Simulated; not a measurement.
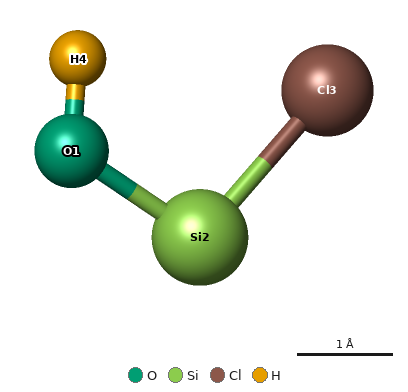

SiHOCl, before the relaxation. Style: ball-and-stick. Shown at a tilt.

The start comes from PBE-D4/def2-SVP.

The calculation used RKS PBE0-D4/def2-TZVP.

Input
```yaml
crystal:
  periodic: [false, false, false]
  atoms:
    - {symbol: O, position_ang: [-0.937464, 0.464434, -0.317993]}
    - {symbol: Si, position_ang: [-0.448209, -0.805691, 0.660644]}
    - {symbol: Cl, position_ang: [1.677441, -0.691396, 0.412654]}
    - {symbol: H, position_ang: [-0.236268, 0.972452, -0.775605]}
basis:
  gaussian: {orbitals: def2-TZVP}
hamiltonian: {xc: pbe0, dispersion: d4}
relax: {f_tol: 0.005, max_steps: 150}
```

Predict the outcome.

Answer. The atom that moves furthest after the best rigid fit is O1 (0.031 Å). Largest moves by element: O 0.031 Å, H 0.026 Å, Si 0.025 Å, Cl 0.020 Å. Near-neighbour distances that change, for instance: O1–Si2 1.676 → 1.637 Å, Si2–Cl3 2.143 → 2.110 Å, O1–H4 0.979 → 0.963 Å. Bond angles that change, for instance: Si2–O1–H4 117.2° → 120.4°. Over 6 geometry steps the energy falls by 3.57 kJ/mol. The largest force component goes from 0.88 to 0.0011 eV/Å.

History of the run:

```tsv
step	E − E(0), kJ/mol	largest force component, eV/Å
0	0.00	0.8778
1	-2.60	0.4744
2	-3.40	0.0838
3	-3.46	0.0734
4	-3.55	0.0449
5	-3.56	0.0190
6	-3.57	0.0011
```

Final geometry:

```xyz
4

O    -0.9117    0.4503   -0.3088
Si   -0.4344   -0.7897    0.6470
Cl    1.6621   -0.7012    0.4216
H    -0.2606    0.9804   -0.7800
```

Cost: the PBE0-D4/def2-TZVP relaxation behind this (4 atoms in its input) took 9.5 s of wall time on 2 threads (processor not recorded). The program was a development build.
